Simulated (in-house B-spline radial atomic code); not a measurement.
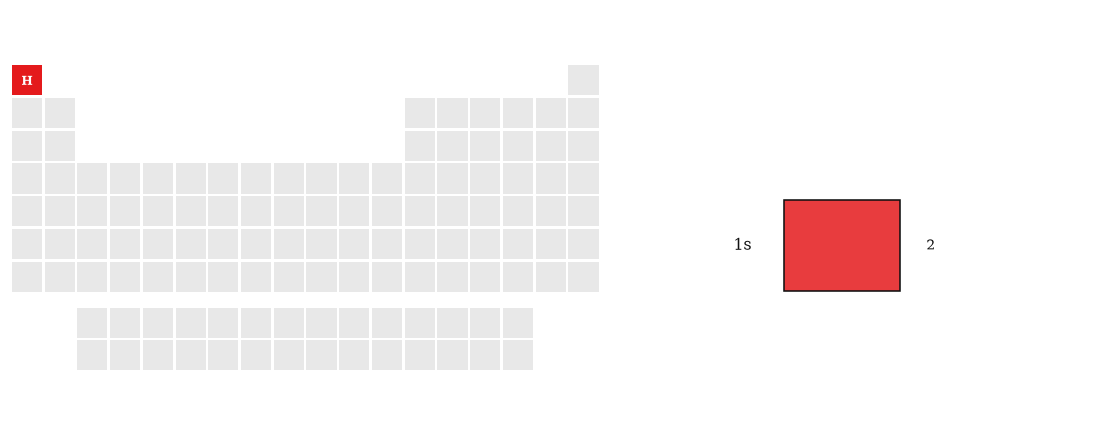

Fig. 1: Left, the place of hydrogen in the periodic table; right, the outer shells as the input fills them: a box for each of the 2l + 1 orbitals, shaded by the share of the shell that is filled, with the electron count at the right.

## H⁻: RPA and GW calculation

H⁻, configuration 1s2. Level asked for: RPA, second-order and SOSEX correlation energies and G0W0 (contour deformation) on a non-relativistic mean field, all electrons, B-spline basis (in-house B-spline radial atomic code).

The input:
```
Z = 1
electrons = 2.0
configuration = 1s2
hamiltonian = nr
method = pbeh
lmax = 9
exact_exchange_fraction = 0.5
spin_polarised = False
box_radius = 60.0
intervals = 43
```

Launched within a batch (the task file carries these settings):
```bash
python <driver script> task.json out
```

The program writes its results to a structured record and prints no log; tables and figures of this report are taken from that record.

What the run reported:

```
quantity                      value
 outcome     refused by the program
hardware  1 CPU thread, shared host
```

What went wrong:

The program refused the input; the driver noted: the highest occupied level is unbound.
